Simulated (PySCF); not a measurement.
```xyz
18
charge 0, multiplicity 1
C    -1.9261    1.3120    0.0866
C    -0.8822    0.2550   -0.0988
C    -1.0183   -0.9216    0.8137
C     0.1109    0.4161   -0.9690
C     1.1683   -0.5928   -1.2927
O     2.3214   -0.7052   -0.4202
C     2.4066   -0.1974    0.7868
O     1.6315    0.4685    1.4050
H    -1.8579    2.0767   -0.6823
H    -2.9204    0.8686    0.0570
H    -1.8014    1.7851    1.0596
H    -0.3713   -1.7463    0.5293
H    -0.7341   -0.6067    1.8179
H    -2.0488   -1.2702    0.8463
H     0.1691    1.3356   -1.5345
H     0.7401   -1.6015   -1.3329
H     1.6072   -0.3678   -2.2692
H     3.3965   -0.5018    1.1857
```

Geometry: an image of a reaction path computed with GFN2-xTB, not a minimum.

Work out the structure from the coordinates.

It has 18 atoms: 6 carbon, 10 hydrogen and 2 oxygen (C₆H₁₀O₂). SMILES: `CC(C)=CCOC=O`. It has no ring. Among its groups: ester, alkene. Coordination: 3 C tetrahedral; 3 C trigonal planar; 1 O bent.

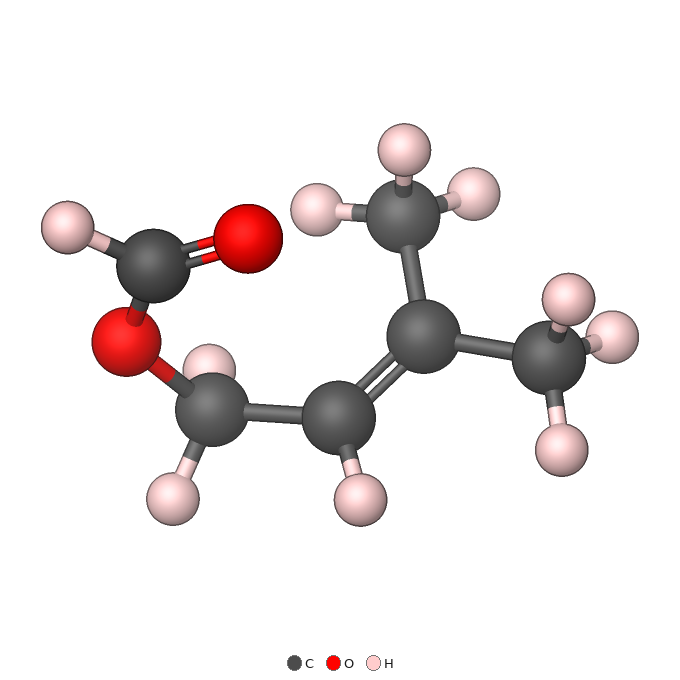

Run time: the PBE0/pcSseg-1 NMR shielding run behind this (18 atoms in its input) took 27 s of wall time on one thread of Intel Xeon at 2.6 GHz, with a peak memory of 0.89 GiB. The host was shared with other jobs.
